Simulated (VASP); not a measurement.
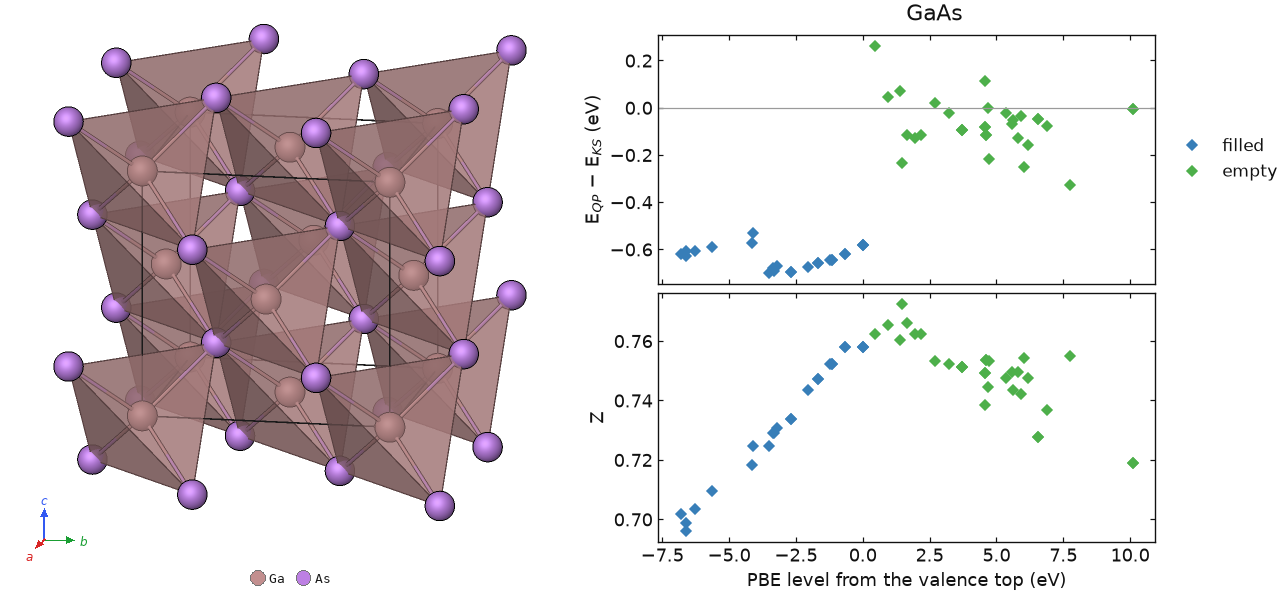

Quasiparticle corrections against the Kohn-Sham levels, at the k points for which they were computed, with the renormalisation factor Z below. The structure is drawn too. System: GaAs, space group F-43m (No. 216), 2 atoms in the cell, zincblende type. Level of theory: G0W0 on PBE, plane waves, PAW, 4×4×4 k mesh, 400 eV cutoff, Gaussian smearing of 0.01 eV; code VASP.

The gap on the mesh goes from 0.45 eV in PBE to 1.29 eV, an opening of 0.84 eV. The valence top moves by −0.58 eV and the conduction bottom by +0.26 eV. A rigid shift fails: within 3 eV of the edges the corrections spread by 0.1 eV among the filled and 0.5 eV among the empty levels. Z is 0.76 at the valence top and 0.76 at the conduction bottom.

These values hold for 336 empty bands and a screening cutoff of 220 eV on this mesh, not for the basis limit.

Time and hardware: the VASP run behind this (2 atoms in its input) needed 12 min of wall time on one MPI rank of Intel Xeon Platinum 8488C. Command: `mpirun -np 1 vasp_std`. The host was shared with other jobs, which can slow a run.
